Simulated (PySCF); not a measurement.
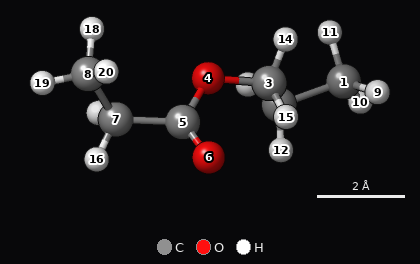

**Figure 1.** The structure as given in the input (ball-and-stick view, seen at a tilt; atoms are numbered from 1 in the order of the input).

## NMR shielding calculation, with input and output: C₆H₁₂O₂

C₆H₁₂O₂ (propyl propionate), SMILES CCCOC(=O)CC, computed with GIAO PBE0/pcSseg-1 NMR shielding, non-relativistic, gas phase (PySCF 2.14.0).

The geometry comes from this level: GFN2-xTB, MD frame at 425 fs, 400 K. It belongs to a series of runs on one base structure; here: MD frame at 425 fs, 400 K. Figures and captions count atoms from 1; the log counts them from 0 in places.

The input
```
{"job": {"kind": "nmr", "xc": "PBE0", "basis": "pcSseg-1", "pop": false}, "charge": 0, "multiplicity": 1}
C     -3.685900    -0.894000     1.096900
C     -2.168600    -1.081600     0.513700
C     -1.378000     0.132100     1.017300
O      0.050500    -0.116800     1.084800
C      0.840500     0.324600     0.062500
O      0.514500     1.132700    -0.727600
C      2.294500    -0.206000     0.074700
C      3.267200     0.364300     1.103400
H     -4.103400     0.118000     0.883100
H     -4.408800    -1.563300     0.641900
H     -3.432200    -1.202200     2.213700
H     -2.254100    -1.089800    -0.525700
H     -1.772500    -2.016700     0.956400
H     -1.644900     0.379000     2.033100
H     -1.497300     0.887600     0.255000
H      2.781100    -0.112100    -0.856000
H      2.262700    -1.274200     0.204100
H      3.042400    -0.018800     2.140200
H      4.299800     0.116200     0.864000
H      3.304300     1.492300     1.177700
```

The first line tells a small driver script what to run in PySCF; the rest is the geometry in Å.

Machine: 1 CPU thread, shared host.

Launch command:
```bash
OMP_NUM_THREADS=1 python <driver script> task.json out
```

The program's output
```
coarse grid: 16128 points
cycle   1  E = -385.5738096303  dE =  8.046e-01  |g| = 8.975e-01  |ddm| = 3.717e+00
cycle   2  E = -385.3075824923  dE =  2.662e-01  |g| = 1.516e+00  |ddm| = 1.484e+00
cycle   3  E = -385.7158970327  dE = -4.083e-01  |g| = 2.491e-01  |ddm| = 1.044e+00
cycle   4  E = -385.7271219110  dE = -1.122e-02  |g| = 8.016e-02  |ddm| = 2.066e-01
cycle   5  E = -385.7280941543  dE = -9.722e-04  |g| = 2.446e-02  |ddm| = 5.196e-02
cycle   6  E = -385.7282223187  dE = -1.282e-04  |g| = 4.858e-03  |ddm| = 1.898e-02
cycle   7  E = -385.7282272075  dE = -4.889e-06  |g| = 1.220e-03  |ddm| = 4.051e-03
final grid: 154128 points
cycle   8  E = -385.7999433512  dE = -2.664e-05  |g| = 1.532e-02  |ddm| = 2.795e-02
cycle   9  E = -385.7998879769  dE =  5.537e-05  |g| = 2.325e-02  |ddm| = 2.273e-02
cycle  10  E = -385.7999879805  dE = -1.000e-04  |g| = 2.037e-03  |ddm| = 1.388e-02
cycle  11  E = -385.7999887551  dE = -7.746e-07  |g| = 4.623e-04  |ddm| = 1.378e-03
cycle  12  E = -385.7999887867  dE = -3.155e-08  |g| = 2.008e-04  |ddm| = 4.124e-04
cycle  13  E = -385.7999887945  dE = -7.831e-09  |g| = 2.977e-05  |ddm| = 1.514e-04
cycle  14  E = -385.7999887947  dE = -1.891e-10  |g| = 8.152e-06  |ddm| = 3.171e-05
```

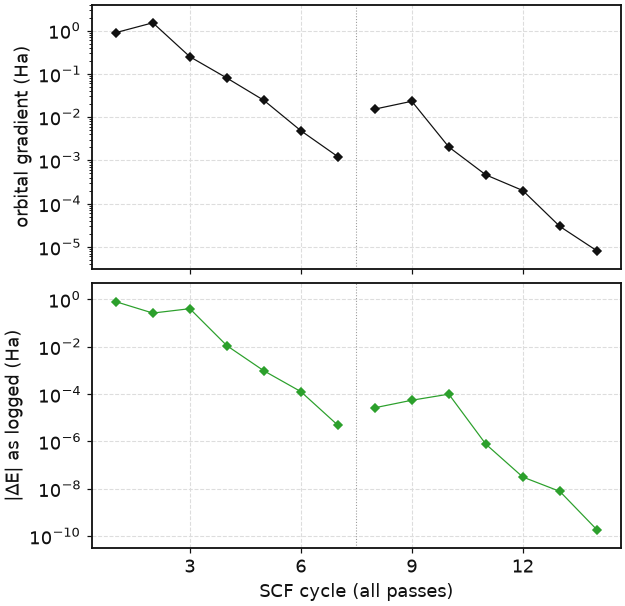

**Figure 2.** Convergence of the self-consistent field: orbital gradient and size of the energy change against the SCF cycle. The dotted line marks the change from a coarse to the final integration grid. The first 7 cycles use a coarse grid, the final grid takes over at cycle 8, and the field converges after 14 cycles in all.

```
converged SCF energy = -385.7999887947

GIAO shielding tensors (ppm)
atom      isotropic    diamagn.    paramagn.     s11        s22        s33       span
  0 C      161.163     247.897     -86.734    140.680    164.447    178.362     37.682
  1 C      155.476     247.925     -92.449    132.699    165.180    168.548     35.849
  2 C      120.260     249.003    -128.743     65.327    127.366    168.086    102.759
  3 O      118.399     404.907    -286.508    -54.874    183.241    226.829    281.703
  4 C       11.961     251.709    -239.748    -91.018     57.881     69.019    160.037
  5 O     -104.309     406.025    -510.335   -396.199   -217.007    300.278    696.477
  6 C      156.543     246.781     -90.238    134.513    148.981    186.134     51.622
  7 C      170.177     240.891     -70.714    158.692    166.001    185.838     27.146
  8 H       29.805      28.029       1.776     25.609     28.809     34.998      9.389
  9 H       30.271      27.023       3.248     26.339     27.441     37.032     10.693
 10 H       27.740      25.153       2.587     22.745     26.785     33.689     10.944
 11 H       30.597      34.575      -3.978     26.087     30.881     34.823      8.736
 12 H       29.600      32.020      -2.420     25.062     29.561     34.178      9.116
 13 H       28.424      33.319      -4.895     22.206     30.510     32.554     10.348
 14 H       26.040      34.119      -8.080     21.593     27.246     29.280      7.687
 15 H       30.237      31.815      -1.577     25.345     30.003     35.365     10.020
 16 H       30.015      31.977      -1.962     26.550     29.707     33.788      7.238
 17 H       29.258      26.997       2.261     24.626     28.097     35.049     10.423
 18 H       30.376      25.495       4.881     26.208     27.438     37.481     11.274
 19 H       29.417      26.882       2.535     25.656     27.618     34.977      9.321
```

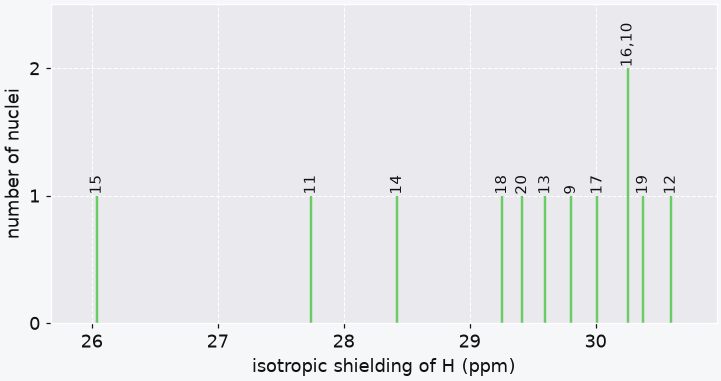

**Figure 3.** Isotropic shieldings of the hydrogen nuclei in this fixed geometry, labelled by atom number; shielding grows to the right, so chemical shift grows to the left. The least shielded is H15 (26.0 ppm), the most shielded H12 (30.6 ppm).

Key numbers

```csv
quantity,value
outcome,converged
total energy,−385.799989 hartree
HOMO,−7.80 eV
LUMO,0.42 eV
dipole moment,1.76 D
"isotropic shielding, C",12.0 to 170.2 ppm
"isotropic shielding, O",−104.3 to 118.4 ppm
"isotropic shielding, H",26.0 to 30.6 ppm
wall time,79 s
peak memory,0.91 GiB
```

Hardware used: one thread of Intel Xeon at 2.5 GHz. The machine was shared with other jobs.
